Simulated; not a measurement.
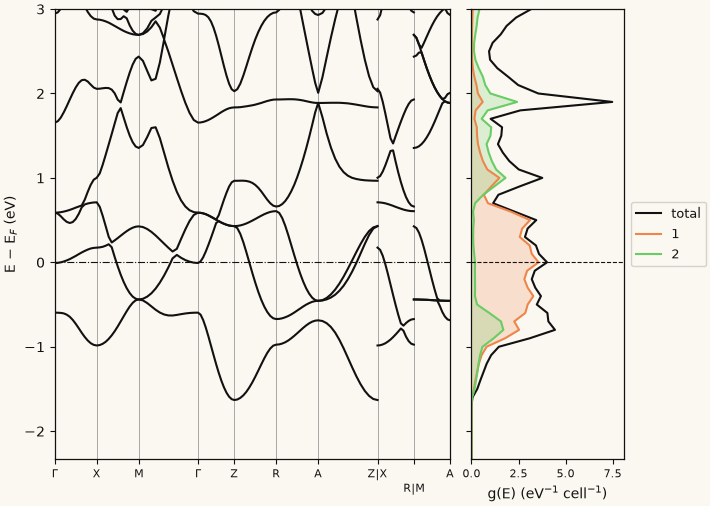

Band structure and density of states. Energies are counted from the Fermi level. The partial curves are projected on Löwdin-orthogonalised atomic shells; they sum to less than the total at higher energies, where shells without a projector contribute.

Calculation on K2Ge, space group P4/mmm, 3 atoms in the cell.

Method: DFT PBE, scalar-relativistic, plane waves, PAW, no spin polarisation, 10×10×8 k mesh, 420 eV cutoff, Gaussian smearing of 0.1 eV.

Q: Assign each number in the legend. The candidates: Ge 4p, K 4s.

A: 1 is Ge 4p; 2 is K 4s.

Q: Metal, semiconductor or insulator?

A: A metal: 2 bands cross the Fermi level along this path.

The structure is an invented one, so it need not be a known or stable phase. The starting guess was a poor one.

Run time: the PBE single point behind this (3 atoms in its input) took 70 s on one thread of Arm Neoverse V1, with a peak memory of 0.7 GiB. The host was shared, and the program was a development build.
